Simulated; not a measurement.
# AuCClO: a trial structure relaxed, part 2 of 4

Aim: relax AuCClO from this start, CaGaSiH type (P3m1, No. 156), and see where it ends.

DFT PBEsol, scalar-relativistic, plane waves, PAW. Earlier steps stand in the parts before.

## (3) Rough relaxation on the coarse mesh

The input, input.yaml:

```yaml
crystal:
  lattice:
    - [4.6129597522, 0.0, 0.0]
    - [-2.3064798761, 3.9949403321, 0.0]
    - [0.0, 0.0, 5.3703396732]
  atoms:
    - { symbol: C, position: [0.0, 0.0, 0.5568] }
    - { symbol: Au, position: [0.3333333333, 0.6666666667, 0.0] }
    - { symbol: Cl, position: [0.6666666667, 0.3333333333, 0.4337] }
    - { symbol: O, position: [0.0, 0.0, 0.925] }
basis:
  ecutwfc: 420
kpoints:
  mp_grid: { grid: [6, 6, 4] }
hamiltonian:
  xc: pbesol
scf:
  occupations: { method: gaussian, width: 0.1 }
  lower_state_search: "off"
output:
  forces: true
  stress: true
  eigenvalues: true
relax:
  adjacent_minimum: "off"
  f_tol: 0.04
  max_steps: 70
  cell: { stress_tol: 0.4 }
```

Run with:

```sh
dft run input.yaml --threads 1 --pin off --max-ram 2560MiB --backend cpu --events-out ev --progress --plain --runs-dir out
```

Output:

```text
Warning: RAYON_NUM_THREADS=1 ignored (pool sized by the plan → 1); use --threads N
Engine: dft, aarch64-unknown-linux-gnu
Pseudopotentials: kind: paw
Pseudopotential: C, paw, valence charge 4, recommended cutoff 420 eV (normal), C.paw
Pseudopotential: Au, paw, valence charge 19, recommended cutoff 420 eV (normal), Au.paw
Pseudopotential: Cl, paw, valence charge 7, recommended cutoff 420 eV (normal), Cl.paw
Pseudopotential: O, paw, valence charge 6, recommended cutoff 420 eV (normal), O.paw
Functional definition: PBEsol
  exchange = pbesol_x
  correlation = pbesol_c
Crystal: 4 atoms, lattice volume = 98.967 Å³
Basis set: ecut = 420 eV, 1919 PW (Γ), exchange–correlation on 64×64×72 points (8 copies of the dense FFT grid, shifted against one another)
Bands: 22, of which v1, the nominal top of the filled ones, is band 18 counted from 1 (17 counted from 0)
Symmetry: 6 space group operations
Space group: P3m1 (ITA 156), of the structure as read, at distance tolerance 4.6e-5 Å
k-points: 24 of 144 (time reversal used)
Non-local potential: C, projectors of the file, l = 0: 2, l = 1: 2, l = 2: 1
Non-local potential: Au, projectors of the file, l = 0: 3, l = 1: 2, l = 2: 2, l = 3: 1
Non-local potential: Cl, projectors of the file, l = 0: 2, l = 1: 2, l = 2: 2
Non-local potential: O, projectors of the file, l = 0: 2, l = 1: 2, l = 2: 1
PAW form: soft (Blöchl's): semilocal exchange-correlation on the pseudo side does not see the compensation charge
PAW frozen core: C, regenerated for the run's functional, and the local potential with it (the file was generated under x = pbe(κ = 0.804, μ = 0.2195149727645171), c = pbe(β = 0.06672455060314922))
PAW frozen core: Au, regenerated for the run's functional, and the local potential with it (the file was generated under x = pbe(κ = 0.804, μ = 0.2195149727645171), c = pbe(β = 0.06672455060314922))
PAW frozen core: Cl, regenerated for the run's functional, and the local potential with it (the file was generated under x = pbe(κ = 0.804, μ = 0.2195149727645171), c = pbe(β = 0.06672455060314922))
PAW frozen core: O, regenerated for the run's functional, and the local potential with it (the file was generated under x = pbe(κ = 0.804, μ = 0.2195149727645171), c = pbe(β = 0.06672455060314922))
PAW one-centre angular grid: C, 110 points (default); XC on 64 Gauss nodes
PAW one-centre angular grid: Au, 590 points (default); XC on 64 Gauss nodes
PAW one-centre angular grid: Cl, 110 points (default); XC on 64 Gauss nodes
PAW one-centre angular grid: O, 110 points (default); XC on 64 Gauss nodes
Initial density: superposition of atomic densities (neutral atoms: chi_scale 0, normalization atom), corrected by the library's trained network
Initial wavefunctions: pseudopotential atomic-orbital guess
Functional: x = pbesol(κ = 0.804, μ = 0.12345679012345678), c = pbesol(β = 0.046)
SCF iter   1: F=—  HF=-14864.705586 eV  |F-HF|=—  |Δ(HF+E_count)|=         —  Δρ=9.15e-3  dr2=1.60e-1  ethr=1.77e-3  ⟨swp⟩=4.0  Hψ=2025  notcnv=0
preconditioner: auto → Resta (q_TF=auto, 2.305 Å⁻¹)  ε∞=11.8  [insulator: Δε(μ)=0.336 eV  Ē_g=6.005 eV  σ=0.100 eV  W_gap=0.98  n_scr=20 (ndim 8)  ℏωp=19.8 eV  f_vac=0.079  D(μ)=0.01/eV (n_scr^D=0)  ε∞_Penn≈11.8]
SCF iter   2: F=—  HF=-14864.671764 eV  |F-HF|=—  |Δ(HF+E_count)|=   3.38e-2  Δρ=3.64e-3  dr2=2.14e-2  ethr=4.45e-4  ⟨swp⟩=2.0  Hψ=813  notcnv=0
SCF iter   3: F=—  HF=-14864.667899 eV  |F-HF|=—  |Δ(HF+E_count)|=   3.87e-3  Δρ=2.46e-3  dr2=1.01e-2  ethr=5.96e-5  ⟨swp⟩=2.3  Hψ=793  notcnv=0
SCF iter   4: F=—  HF=-14864.667807 eV  |F-HF|=—  |Δ(HF+E_count)|=   9.22e-5  Δρ=2.71e-3  dr2=8.60e-3  ethr=2.81e-5  ⟨swp⟩=1.6  Hψ=632  notcnv=0
SCF iter   5: F=—  HF=-14864.667135 eV  |F-HF|=—  |Δ(HF+E_count)|=   6.72e-4  Δρ=8.34e-4  dr2=1.04e-3  ethr=2.39e-5  ⟨swp⟩=1.0  Hψ=528  notcnv=0
SCF iter   6: F=—  HF=-14864.667091 eV  |F-HF|=—  |Δ(HF+E_count)|=   4.40e-5  Δρ=3.00e-4  dr2=1.32e-4  ethr=2.88e-6  ⟨swp⟩=1.0  Hψ=528  notcnv=0
SCF iter   7: F=—  HF=-14864.667116 eV  |F-HF|=—  |Δ(HF+E_count)|=   2.57e-5  Δρ=6.84e-5  dr2=8.53e-6  ethr=3.66e-7  ⟨swp⟩=2.5  Hψ=830  notcnv=0
SCF iter   8: F=—  HF=-14864.667108 eV  |F-HF|=—  |Δ(HF+E_count)|=   8.93e-6  Δρ=2.33e-5  dr2=1.22e-6  ethr=2.37e-8  ⟨swp⟩=2.0  Hψ=775  notcnv=0
SCF iter   9: F=-14864.667109 eV  HF=-14864.667108 eV  |F-HF|=4.90e-8  |Δ(HF+E_count)|=   9.68e-7  Δρ=7.72e-6  dr2=8.60e-8  ethr=2.78e-10  ⟨swp⟩=3.0  Hψ=2217  notcnv=0
SCF 1 converged in 9 iterations: F = -14864.667109 eV  dr2 = 8.60e-8
relax step   1: F+E_penalty+E_count = -14864.66710853 eV  Δ(F+E_penalty+E_count) = +0.000e0 eV  max|allowed force component| = 4.657e0 eV/Å  Δτ_max = 0.0000 Å  P = -15.220 GPa  Ω = 98.967 Å³  (9 SCF iters, dr2 threshold 1.00e-7 eV, accepted)
[... from here on, the SCF cycles and remarks between the steps are left out ...]
relax step   2: F+E_penalty+E_count = -14867.73871391 eV  Δ(F+E_penalty+E_count) = -3.072e0 eV  max|allowed force component| = 6.887e0 eV/Å  Δτ_max = 0.1782 Å  P = -14.440 GPa  Ω = 86.526 Å³  energy of the carried Pulay correction = +1.416e-2 eV  (10 SCF iters, dr2 threshold 4.00e-7 eV, accepted)
relax step   3: F+E_penalty+E_count = -14869.46610504 eV  Δ(F+E_penalty+E_count) = -1.727e0 eV  max|allowed force component| = 6.367e0 eV/Å  Δτ_max = 0.0733 Å  P = -10.354 GPa  Ω = 74.406 Å³  energy of the carried Pulay correction = +2.992e-2 eV  (8 SCF iters, dr2 threshold 4.00e-7 eV, accepted)
relax step   4: F+E_penalty+E_count = -14868.36306054 eV  Δ(F+E_penalty+E_count) = +1.103e0 eV  max|allowed force component| = 2.912e1 eV/Å  Δτ_max = 0.1996 Å  P = +26.490 GPa  Ω = 69.047 Å³  energy of the carried Pulay correction = +3.761e-2 eV  (9 SCF iters, dr2 threshold 4.00e-7 eV, rejected (line search))
relax step   5: F+E_penalty+E_count = -14870.14343497 eV  Δ(F+E_penalty+E_count) = -6.773e-1 eV  max|allowed force component| = 5.718e0 eV/Å  Δτ_max = 0.0798 Å  P = -7.776 GPa  Ω = 71.731 Å³  energy of the carried Pulay correction = +3.370e-2 eV  (12 SCF iters, accepted)
relax step   6: F+E_penalty+E_count = -14870.87326143 eV  Δ(F+E_penalty+E_count) = -7.298e-1 eV  max|allowed force component| = 1.504e0 eV/Å  Δτ_max = 0.0993 Å  P = +2.046 GPa  Ω = 69.476 Å³  energy of the carried Pulay correction = +3.698e-2 eV  (8 SCF iters, dr2 threshold 4.00e-7 eV, accepted)
relax step   7: F+E_penalty+E_count = -14871.24634337 eV  Δ(F+E_penalty+E_count) = -3.731e-1 eV  max|allowed force component| = 1.522e0 eV/Å  Δτ_max = 0.1453 Å  P = +2.050 GPa  Ω = 69.159 Å³  energy of the carried Pulay correction = +3.745e-2 eV  (7 SCF iters, dr2 threshold 4.00e-7 eV, accepted)
relax step   8: F+E_penalty+E_count = -14871.67689550 eV  Δ(F+E_penalty+E_count) = -4.306e-1 eV  max|allowed force component| = 1.394e0 eV/Å  Δτ_max = 0.1937 Å  P = +2.080 GPa  Ω = 69.483 Å³  energy of the carried Pulay correction = +3.697e-2 eV  (7 SCF iters, dr2 threshold 4.00e-7 eV, accepted)
relax step   9: F+E_penalty+E_count = -14872.04979924 eV  Δ(F+E_penalty+E_count) = -3.729e-1 eV  max|allowed force component| = 1.241e0 eV/Å  Δτ_max = 0.1914 Å  P = +3.284 GPa  Ω = 70.750 Å³  energy of the carried Pulay correction = +3.511e-2 eV  (7 SCF iters, dr2 threshold 4.00e-7 eV, accepted)
relax step  10: F+E_penalty+E_count = -14872.38367031 eV  Δ(F+E_penalty+E_count) = -3.339e-1 eV  max|allowed force component| = 1.276e0 eV/Å  Δτ_max = 0.1950 Å  P = +1.497 GPa  Ω = 72.975 Å³  energy of the carried Pulay correction = +3.193e-2 eV  (7 SCF iters, dr2 threshold 4.00e-7 eV, accepted)
relax step  11: F+E_penalty+E_count = -14872.61492931 eV  Δ(F+E_penalty+E_count) = -2.313e-1 eV  max|allowed force component| = 3.093e0 eV/Å  Δτ_max = 0.1950 Å  P = +3.740 GPa  Ω = 76.293 Å³  energy of the carried Pulay correction = +2.732e-2 eV  (7 SCF iters, dr2 threshold 4.00e-7 eV, accepted)
relax step  12: F+E_penalty+E_count = -14872.81852281 eV  Δ(F+E_penalty+E_count) = -2.036e-1 eV  max|allowed force component| = 4.746e-1 eV/Å  Δτ_max = 0.1952 Å  P = +0.442 GPa  Ω = 78.905 Å³  energy of the carried Pulay correction = +2.382e-2 eV  (8 SCF iters, dr2 threshold 4.00e-7 eV, accepted)
relax step  13: F+E_penalty+E_count = -14872.92744901 eV  Δ(F+E_penalty+E_count) = -1.089e-1 eV  max|allowed force component| = 4.933e-1 eV/Å  Δτ_max = 0.1949 Å  P = +0.108 GPa  Ω = 80.595 Å³  energy of the carried Pulay correction = +2.160e-2 eV  (7 SCF iters, dr2 threshold 4.00e-7 eV, accepted)
relax step  14: F+E_penalty+E_count = -14873.00461505 eV  Δ(F+E_penalty+E_count) = -7.717e-2 eV  max|allowed force component| = 2.433e-1 eV/Å  Δτ_max = 0.1969 Å  P = +0.189 GPa  Ω = 80.240 Å³  energy of the carried Pulay correction = +2.207e-2 eV  (7 SCF iters, dr2 threshold 4.00e-7 eV, accepted)
relax step  15: F+E_penalty+E_count = -14873.03488420 eV  Δ(F+E_penalty+E_count) = -3.027e-2 eV  max|allowed force component| = 6.297e-1 eV/Å  Δτ_max = 0.1944 Å  P = +0.614 GPa  Ω = 81.285 Å³  energy of the carried Pulay correction = +2.071e-2 eV  (7 SCF iters, dr2 threshold 4.00e-7 eV, accepted)
relax step  16: F+E_penalty+E_count = -14873.05346034 eV  Δ(F+E_penalty+E_count) = -1.858e-2 eV  max|allowed force component| = 8.638e-1 eV/Å  Δτ_max = 0.1217 Å  P = +0.243 GPa  Ω = 80.725 Å³  energy of the carried Pulay correction = +2.144e-2 eV  (7 SCF iters, dr2 threshold 4.00e-7 eV, accepted)
relax step  17: F+E_penalty+E_count = -14873.09701517 eV  Δ(F+E_penalty+E_count) = -4.355e-2 eV  max|allowed force component| = 8.699e-1 eV/Å  Δτ_max = 0.1030 Å  P = +0.681 GPa  Ω = 79.507 Å³  energy of the carried Pulay correction = +2.302e-2 eV  (7 SCF iters, dr2 threshold 4.00e-7 eV, accepted)
relax step  18: F+E_penalty+E_count = -14873.13311903 eV  Δ(F+E_penalty+E_count) = -3.610e-2 eV  max|allowed force component| = 7.612e-1 eV/Å  Δτ_max = 0.1998 Å  P = -2.391 GPa  Ω = 77.622 Å³  energy of the carried Pulay correction = +2.553e-2 eV  (8 SCF iters, dr2 threshold 4.00e-7 eV, accepted)
relax step  19: F+E_penalty+E_count = -14873.33474670 eV  Δ(F+E_penalty+E_count) = -2.016e-1 eV  max|allowed force component| = 5.715e-1 eV/Å  Δτ_max = 0.0609 Å  P = -0.960 GPa  Ω = 70.521 Å³  energy of the carried Pulay correction = +3.545e-2 eV  (8 SCF iters, dr2 threshold 4.00e-7 eV, accepted)
relax step  20: F+E_penalty+E_count = -14873.29870815 eV  Δ(F+E_penalty+E_count) = +3.604e-2 eV  max|allowed force component| = 1.707e0 eV/Å  Δτ_max = 0.1368 Å  P = -0.993 GPa  Ω = 64.388 Å³  energy of the carried Pulay correction = +4.471e-2 eV  (7 SCF iters, dr2 threshold 4.00e-7 eV, rejected (line search))
relax step  21: F+E_penalty+E_count = -14873.42015776 eV  Δ(F+E_penalty+E_count) = -8.541e-2 eV  max|allowed force component| = 5.010e-1 eV/Å  Δτ_max = 0.0505 Å  P = +0.096 GPa  Ω = 67.410 Å³  energy of the carried Pulay correction = +4.006e-2 eV  (11 SCF iters, accepted)
relax step  22: F+E_penalty+E_count = -14873.43757964 eV  Δ(F+E_penalty+E_count) = -1.742e-2 eV  max|allowed force component| = 7.037e-1 eV/Å  Δτ_max = 0.0446 Å  P = +0.633 GPa  Ω = 65.256 Å³  energy of the carried Pulay correction = +4.336e-2 eV  (8 SCF iters, dr2 threshold 4.00e-7 eV, accepted)
relax step  23: F+E_penalty+E_count = -14873.45685383 eV  Δ(F+E_penalty+E_count) = -1.927e-2 eV  max|allowed force component| = 2.426e-1 eV/Å  Δτ_max = 0.0396 Å  P = -0.770 GPa  Ω = 65.748 Å³  energy of the carried Pulay correction = +4.260e-2 eV  (6 SCF iters, dr2 threshold 4.00e-7 eV, accepted)
relax step  24: F+E_penalty+E_count = -14873.45900024 eV  Δ(F+E_penalty+E_count) = -2.146e-3 eV  max|allowed force component| = 3.087e-2 eV/Å  Δτ_max = 0.0035 Å  P = +0.262 GPa  Ω = 65.084 Å³  energy of the carried Pulay correction = +4.363e-2 eV  (5 SCF iters, dr2 threshold 4.00e-7 eV, accepted)
relax step  25: F+E_penalty+E_count = -14873.49777804 eV  Δ(F+E_penalty+E_count) = -3.878e-2 eV  max|allowed force component| = 1.373e-1 eV/Å  Δτ_max = 0.0000 Å  P = +0.925 GPa  Ω = 65.084 Å³  stress off target by 2.58e0 GPa  SCF on the basis re-selected at this cell (its energy is not comparable with the rows above)  (7 SCF iters)
relax step  26: F+E_penalty+E_count = -14873.51988676 eV  Δ(F+E_penalty+E_count) = -2.211e-2 eV  max|allowed force component| = 1.441e-1 eV/Å  Δτ_max = 0.0281 Å  P = +0.399 GPa  Ω = 66.157 Å³  energy of the carried Pulay correction = -1.523e-3 eV  (6 SCF iters, dr2 threshold 4.00e-7 eV, accepted)
relax step  27: F+E_penalty+E_count = -14873.53264871 eV  Δ(F+E_penalty+E_count) = -1.276e-2 eV  max|allowed force component| = 3.569e-1 eV/Å  Δτ_max = 0.0526 Å  P = +0.647 GPa  Ω = 67.777 Å³  energy of the carried Pulay correction = -3.695e-3 eV  (6 SCF iters, dr2 threshold 4.00e-7 eV, accepted)
relax step  28: F+E_penalty+E_count = -14873.53271171 eV  Δ(F+E_penalty+E_count) = -6.300e-5 eV  max|allowed force component| = 9.016e-2 eV/Å  Δτ_max = 0.0101 Å  P = +0.105 GPa  Ω = 68.400 Å³  energy of the carried Pulay correction = -4.782e-3 eV  (5 SCF iters, dr2 threshold 4.00e-7 eV, accepted)
relax step  29: F+E_penalty+E_count = -14873.53266428 eV  Δ(F+E_penalty+E_count) = +4.743e-5 eV  max|allowed force component| = 1.577e-2 eV/Å  Δτ_max = 0.0036 Å  P = -0.031 GPa  Ω = 68.527 Å³  energy of the carried Pulay correction = -4.941e-3 eV  (6 SCF iters, dr2 threshold 4.00e-7 eV, accepted)
relax step  30: F+E_penalty+E_count = -14873.54591634 eV  Δ(F+E_penalty+E_count) = -1.325e-2 eV  max|allowed force component| = 3.960e-2 eV/Å  Δτ_max = 0.0000 Å  P = +0.251 GPa  Ω = 68.527 Å³  stress off target by 5.88e-1 GPa  SCF on the basis re-selected at this cell (its energy is not comparable with the rows above)  (6 SCF iters)
relax step  31: F+E_penalty+E_count = -14873.54820756 eV  Δ(F+E_penalty+E_count) = -2.291e-3 eV  max|allowed force component| = 4.313e-2 eV/Å  Δτ_max = 0.0273 Å  P = +0.291 GPa  Ω = 69.639 Å³  energy of the carried Pulay correction = -1.792e-3 eV  (6 SCF iters, dr2 threshold 4.00e-7 eV, accepted)
relax step  32: F+E_penalty+E_count = -14873.54765665 eV  Δ(F+E_penalty+E_count) = +5.509e-4 eV  max|allowed force component| = 6.747e-3 eV/Å  Δτ_max = 0.0217 Å  P = +0.028 GPa  Ω = 70.766 Å³  energy of the carried Pulay correction = -3.980e-3 eV  (6 SCF iters, dr2 threshold 4.00e-7 eV, accepted)
relax step  33: F+E_penalty+E_count = -14873.55239531 eV  Δ(F+E_penalty+E_count) = -4.739e-3 eV  max|allowed force component| = 1.178e-2 eV/Å  Δτ_max = 0.0000 Å  P = +0.046 GPa  Ω = 70.766 Å³  stress off target by 1.96e-1 GPa  SCF on the basis re-selected at this cell (its energy is not comparable with the rows above)  (6 SCF iters)
basis re-selected at this cell: Δ(F+E_penalty+E_count) = -4.739e-3 eV, ΔP = +0.018 GPa vs the last step (what re-selecting the basis moved, of the pressure what is left beyond the Pulay correction that the steps carried, after the strain that the cell walked since its last selection, with what the two solves' SCF thresholds leave and, on support functions, any second-order correction that the steps lacked; it is no measure of the basis error at this ecutwfc). This SCF's stress stands 1.96e-1 GPa from its target on what of the cell is left free (relax.cell.stress_tol is 4.00e-1 GPa) and its largest allowed force component is 1.18e-2 eV/Å (relax.f_tol is 4.00e-2 eV/Å): within both
SCF converged after 6 iterations
Free energy (F): -14873.552395 eV
Harris-Foulkes:  -14873.552395 eV  (|F-HF|=6.88e-10)
Internal energy: -14873.550829 eV  (E = F + TS)
E sigma→0 (E₀):  -14873.551612 eV
Entropy (-TS):   -0.001567 eV (-0.392 meV/atom)
Fermi energy:    6.110614 eV
--- Per-component energies (eV) ---
  E_band       = -513.630129
  E_kinetic    = 1021.632164
  E_local      = -4761.583555  (includes V_loc(G=0)·N_el)
  E_nonlocal   = 183.412332
  E_hartree    = 1994.002098
  E_xc         = -448.598399
  E_vxc        = -542.685725  (∫ρ·V_xc dr)
  E_paw        = -10454.446659  (= ΣΔE_a)
  E_vpaw       = -402.414845  (= ΣTr[D̂ρ^β])
  E_aug_tail   = 0.003865  (compensation charges beyond the density's cutoff)
  E_ewald      = -2408.416975
  E_core_change = 0.444300  (= ΣΔE_core)
  E_smearing   = -0.001567  (= −TS)
  E_closure    = -0.000000  (closes the sum)
  Σ components = -14873.552395   (vs F -14873.552395, Δ=0.00e0)
--- Forces (eV/Å), atoms counted from 1 ---
  atom   1  C      0.00000000     0.00000000     0.00568795
  atom   2  Au    -0.00000000    -0.00000000    -0.00097197
  atom   3  Cl     0.00000000     0.00000000     0.00707200
  atom   4  O      0.00000000     0.00000000    -0.01177368
  max |Σ_I F_I| component: 1.43e-5 eV/Å
--- Stress (GPa, compression-positive) ---
       -0.028665       0.000000       0.000000
        0.000000      -0.028665       0.000000
        0.000000       0.000000       0.195761
  P = ⅓ Tr σ = 0.0461 GPa (0.461 kbar)
--- Band table (eV; the first three rows and the last of 24) ---
  k-point 0: bands = ["-99.3405", "-50.7554", "-50.7554", "-50.6992", "-16.4584", "-9.1378", "-3.8354", "-0.5899", "-0.0771", "-0.0771", "2.1385", "2.1385", "2.3955", "2.4505", "2.4505", "2.8978", "5.4095", "5.4095", "10.5442", "10.5442", "10.8927", "11.5259"]
  k-point 1: bands = ["-99.3405", "-50.7554", "-50.7554", "-50.6992", "-16.4583", "-9.1418", "-3.7895", "-0.7148", "-0.0757", "-0.0757", "2.1340", "2.1340", "2.4484", "2.4484", "2.4531", "2.9710", "5.4221", "5.4221", "10.5273", "10.5273", "10.6769", "11.6529"]
  k-point 2: bands = ["-99.3405", "-50.7554", "-50.7554", "-50.6992", "-16.4582", "-9.1457", "-3.7413", "-0.8353", "-0.0742", "-0.0742", "2.1294", "2.1294", "2.4463", "2.4463", "2.4937", "3.0565", "5.4348", "5.4348", "10.4984", "10.5109", "10.5109", "11.7484"]
  k-point 23: bands = ["-99.3399", "-50.7711", "-50.7704", "-50.6964", "-16.3140", "-8.3324", "-2.9576", "-0.6509", "-0.4570", "-0.0219", "0.7826", "1.2748", "1.5630", "2.6214", "3.0691", "3.7646", "4.8054", "5.9534", "6.3339", "8.7202", "12.2986", "14.9415"]
--- Relaxed structure (30 steps of the walk, 28 accepted, 3 SCFs on fresh bases) ---
  F+E_penalty+E_count = -14873.55239531 eV   max|allowed force component| = 1.178e-2 eV/Å   (the final SCF, on the basis selected at the relaxed cell)
  cell:  # Å, volume = 70.7659 Å³
    - [3.4099794171335365, -4.4519215540009827e-17, 3.639706904266955e-17]
    - [-1.7049897085667682, 2.9531288016196964, -1.8198534521334743e-17]
    - [4.2372930692354e-17, 3.86833821674638e-32, 7.027318685612163]
  atoms:
    - { symbol: C, position: [3.836388839207172e-18, -1.1561301342180178e-32, 0.5767469951382698] }
    - { symbol: Au, position: [0.33333333333333337, 0.6666666666666666, 0.41710610996260267] }
    - { symbol: Cl, position: [0.6666666666666667, 0.3333333333333333, 0.17768415935054374] }
    - { symbol: O, position: [-3.481874517979476e-17, -1.8509958691993819e-32, 0.7439627355485836] }
```

Run time: 3.4 min. Hardware: 1 thread of Arm Neoverse V1, shared host; peak memory 0.4 GiB.

Step by step:

| step | energy from step 1 (eV/cell) | largest force component (eV/Å) | pressure (GPa) | volume (Å³) |
| --- | --- | --- | --- | --- |
| 1 | 0.0000 | 4.6575 | -15.22 | 98.97 |
| 2 | -3.0716 | 6.8868 | -14.44 | 86.53 |
| 3 | -4.7990 | 6.3667 | -10.35 | 74.41 |
| 4 | -3.6960 | 29.1205 | 26.49 | 69.05 |
| 5 | -5.4763 | 5.7181 | -7.78 | 71.73 |
| 6 | -6.2062 | 1.5043 | 2.05 | 69.48 |
| 7 | -6.5792 | 1.5223 | 2.05 | 69.16 |
| 8 | -7.0098 | 1.3939 | 2.08 | 69.48 |
| 9 | -7.3827 | 1.2406 | 3.28 | 70.75 |
| 10 | -7.7166 | 1.2762 | 1.50 | 72.97 |
| 11 | -7.9478 | 3.0932 | 3.74 | 76.29 |
| 12 | -8.1514 | 0.4746 | 0.44 | 78.90 |
| 13 | -8.2603 | 0.4933 | 0.11 | 80.60 |
| 14 | -8.3375 | 0.2433 | 0.19 | 80.24 |
| 15 | -8.3678 | 0.6297 | 0.61 | 81.28 |
| 16 | -8.3864 | 0.8638 | 0.24 | 80.73 |
| 17 | -8.4299 | 0.8699 | 0.68 | 79.51 |
| 18 | -8.4660 | 0.7612 | -2.39 | 77.62 |
| 19 | -8.6676 | 0.5715 | -0.96 | 70.52 |
| 20 | -8.6316 | 1.7074 | -0.99 | 64.39 |
| 21 | -8.7530 | 0.5010 | 0.10 | 67.41 |
| 22 | -8.7705 | 0.7037 | 0.63 | 65.26 |
| 23 | -8.7897 | 0.2426 | -0.77 | 65.75 |
| 24 | -8.7919 | 0.0309 | 0.26 | 65.08 |
| 25 | -8.8307 | 0.1373 | 0.93 | 65.08 |
| 26 | -8.8528 | 0.1441 | 0.40 | 66.16 |
| 27 | -8.8655 | 0.3569 | 0.65 | 67.78 |
| 28 | -8.8656 | 0.0902 | 0.10 | 68.40 |
| 29 | -8.8656 | 0.0158 | -0.03 | 68.53 |
| 30 | -8.8788 | 0.0396 | 0.25 | 68.53 |
| 31 | -8.8811 | 0.0431 | 0.29 | 69.64 |
| 32 | -8.8805 | 0.0067 | 0.03 | 70.77 |
| 33 | -8.8853 | 0.0118 | 0.05 | 70.77 |

Step 1 is the start. Steps 25, 30, 33 each repeat the geometry before them on a plane-wave basis chosen anew, so the energy can jump there without any move. Steps 4, 20 were tried and not accepted.

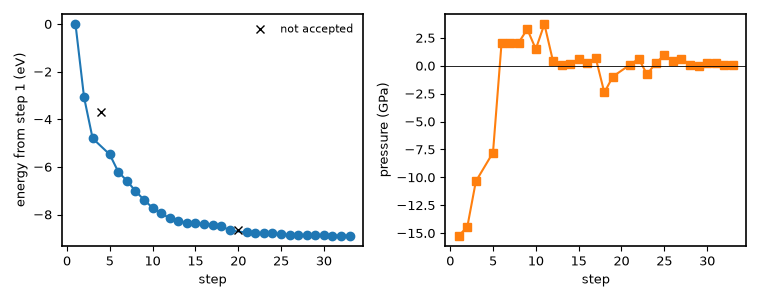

Energy and pressure along the relaxation.

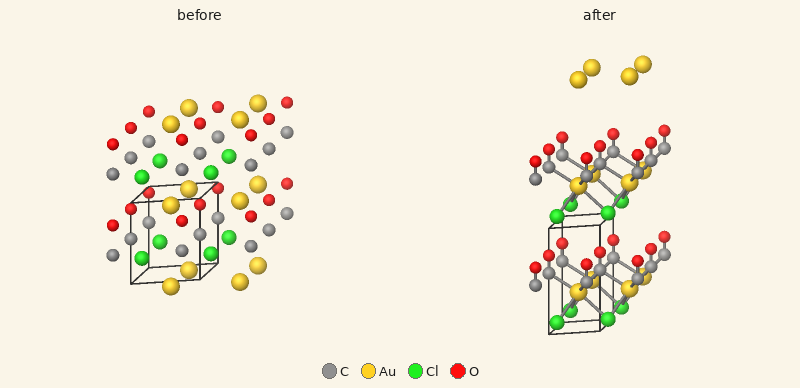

Before and after, at one scale.

|  | before | after | change |
| --- | --- | --- | --- |
| a (Å) | 4.613 | 3.410 | -26.1 % |
| b (Å) | 4.613 | 3.410 | -26.1 % |
| c (Å) | 5.370 | 7.027 | +30.9 % |
| volume (Å³/atom) | 24.74 | 17.69 | -28.5 % |
| shortest distance (Å) | 1.977 | 1.175 | -40.6 % |
| space group (0.01 Å) | P3m1 | P3m1 | same |

Forces and stress were held to the start's 6 operations: a distortion of lower symmetry was not tested.

(Continued in part 3 of 4.)
